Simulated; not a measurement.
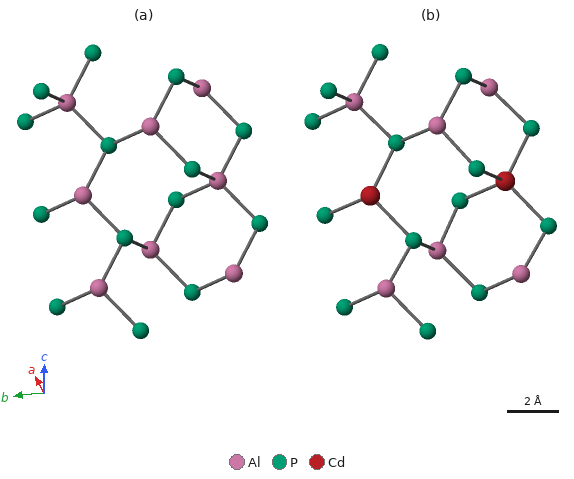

Left: perfect AlP. Right: the same region with a pair of point defects, after relaxing the atoms in a supercell of 64 sites. A ball-and-stick model of the atoms within 6.0 Å of one point, in a slice 4.2 Å thick across the line of sight, seen from a free direction.

These are results of DFT, PBEsol, PAW, plane waves, not measurements. Settings: plane-wave cutoff 420 eV; k-point mesh 1 × 1 × 1; mesh shifted by (0.25, 0.25, 0.25); no spin polarisation. Fermi-Dirac smearing of 0.01 eV. The axes drawn are those of the host's conventional cell.

What kind of defect was made?

Two aluminium atoms are replaced by cadmium, the two sites 5.5 Å apart.

The charge state of the cell is 0.

What does the relaxation do around it?

One site: in the host the Al atom has 4 P at 2.37 Å; the Cd atom ends with 4 P at 2.47 to 2.53 Å. The other site: in the host the Al atom has 4 P at 2.37 Å; the Cd atom ends with 4 P at 2.47 to 2.53 Å. Of the host's atoms, a phosphorus atom moves furthest from its site, by 0.16 Å.

The PBEsol relaxation behind this (64 atoms in its input) took 46 s on 7 threads of Arm Neoverse V2. Command: `dft run in.yaml --threads 7 --pin off --max-ram 13300MiB --runs-dir r --events-out ev --progress --plain`. The machine was shared, so the time is rough. The program was a development build.
